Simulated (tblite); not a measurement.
# Frequency calculation, with input and output: C$_{7}$H$_{13}$OPSi

System: C$_{7}$H$_{13}$OPSi.
Method: GFN2-xTB harmonic vibrations, gas phase (tblite 0.8.0).

It belongs to a series of runs on one base structure; here: H on C replaced by cPr.

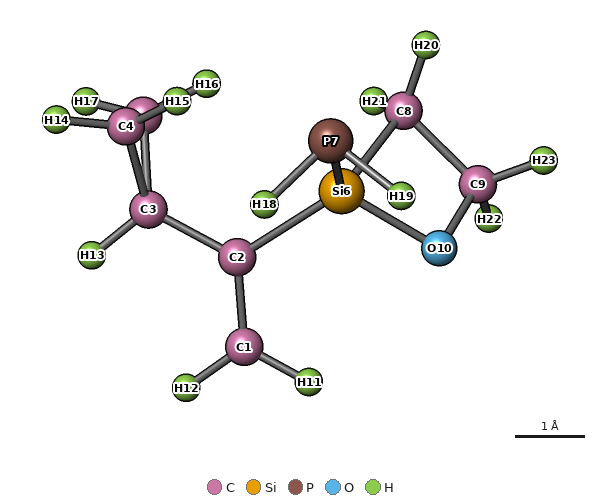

The structure (ball-and-stick view, seen at a tilt; atoms are numbered from 1 in the order of the input). Bond lengths as drawn: C–C 1.33 to 1.53 Å, C–H 1.08 to 1.09 Å, C–O 1.43 Å, C–Si 1.90 to 1.92 Å, H–P 1.38 Å, O–Si 1.67 Å and P–Si 2.26 Å.

### Summary

```csv
quantity,value
outcome,converged
total energy,−813.2176 eV
zero-point energy,113.4170 kcal/mol
hardware,"1 CPU thread, shared host"
wall time,2.5 s
peak memory,0.19 GiB
```

### Input
```
{"job": {"kind": "ir", "xc": "GFN2-xTB", "basis": "xTB"}, "charge": 0, "multiplicity": 1}
C      0.717987     2.141398    -0.912878
C      0.662292     1.028683    -0.184891
C      1.821067     0.581296     0.608544
C      1.647637    -0.206318     1.878906
C      2.194473    -0.877885     0.665362
Si    -0.958587     0.049864    -0.104605
P     -1.951675     0.100458     1.922784
C     -1.104541    -1.603513    -1.064545
C     -2.030243    -0.800183    -1.972170
O     -2.018390     0.469606    -1.324222
H     -0.125078     2.473758    -1.492787
H      1.606911     2.752539    -0.958467
H      2.650368     1.280699     0.590442
H      2.318970     0.007583     2.696803
H      0.645168    -0.459372     2.193033
H      1.563150    -1.581920     0.147853
H      3.243817    -1.129806     0.642320
H     -1.296034     1.250921     2.320958
H     -3.057174     0.804323     1.480002
H     -1.601377    -2.423974    -0.557005
H     -0.221914    -1.978154    -1.571527
H     -1.656046    -0.681855    -2.989903
H     -3.055533    -1.171164    -2.003931
```

The first line tells a small driver script what to run in tblite; the rest is the geometry in Å.

Command:
```bash
OMP_NUM_THREADS=1 python <driver script> task.json out
```

### What the program printed
```
mode    cm-1     km/mol
  1      28.6      0.98
  2      66.2      0.27
  3      85.0      0.93
  4      89.0      3.30
  5     111.9      0.67
  6     121.3      2.83
  7     165.3      9.69
  8     193.5      3.55
  9     201.6     10.98
 10     242.3      7.50
 11     311.0      1.46
 12     401.7      7.31
 13     453.7      9.34
 14     490.2      8.34
 15     577.3     84.88
 16     620.7     38.20
 17     668.2     12.89
 18     696.6      9.21
 19     706.0     30.33
 20     720.2     76.55
 21     733.8     75.40
 22     798.0      1.90
 23     851.1    115.51
 24     870.4      3.37
 25     881.1     35.44
 26     893.3     36.06
 27     904.6     31.52
 28     956.5      6.50
 29    1002.2     53.29
 30    1025.6      9.92
 31    1032.5      5.17
 32    1054.2     21.15
 33    1066.2      1.39
 34    1072.5      1.31
 35    1098.2      0.12
 36    1135.4      2.11
 37    1138.6      9.20
 38    1152.3      0.16
 39    1162.0     12.68
 40    1190.3      0.83
 41    1234.7      4.34
 42    1264.6      3.46
 43    1287.6      8.45
 44    1359.8      4.09
 45    1416.9      0.73
 46    1430.6      0.20
 47    1455.1      3.15
 48    1481.7      0.74
 49    1490.2      1.13
 50    1650.5     12.54
 51    2311.9     94.55
 52    2391.2    128.71
 53    2957.1     35.13
 54    2974.6     65.45
 55    3022.3     29.67
 56    3029.1     25.02
 57    3031.8     39.60
 58    3072.4     25.11
 59    3073.9     50.73
 60    3089.0     14.75
 61    3096.2     34.61
 62    3118.6     45.21
 63    3127.1     22.84
```

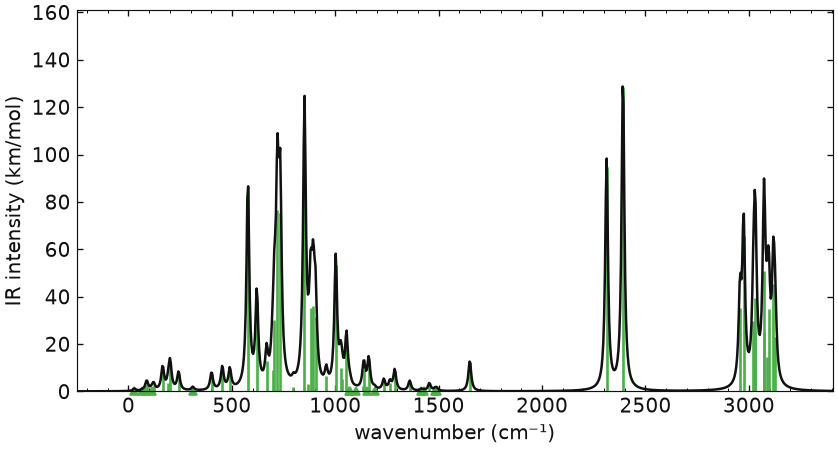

Harmonic infrared spectrum, unscaled: sticks (degenerate modes added up, dark ones marked on the axis) with a Lorentzian envelope of 16 cm⁻¹ full width, scaled to the tallest stick. 63 modes from 29 to 3127 cm⁻¹, none imaginary. The strongest line is at 2391 cm⁻¹ (129 km/mol).

Hardware: one thread of Intel Xeon Platinum 8259CL. The machine was shared with other jobs.
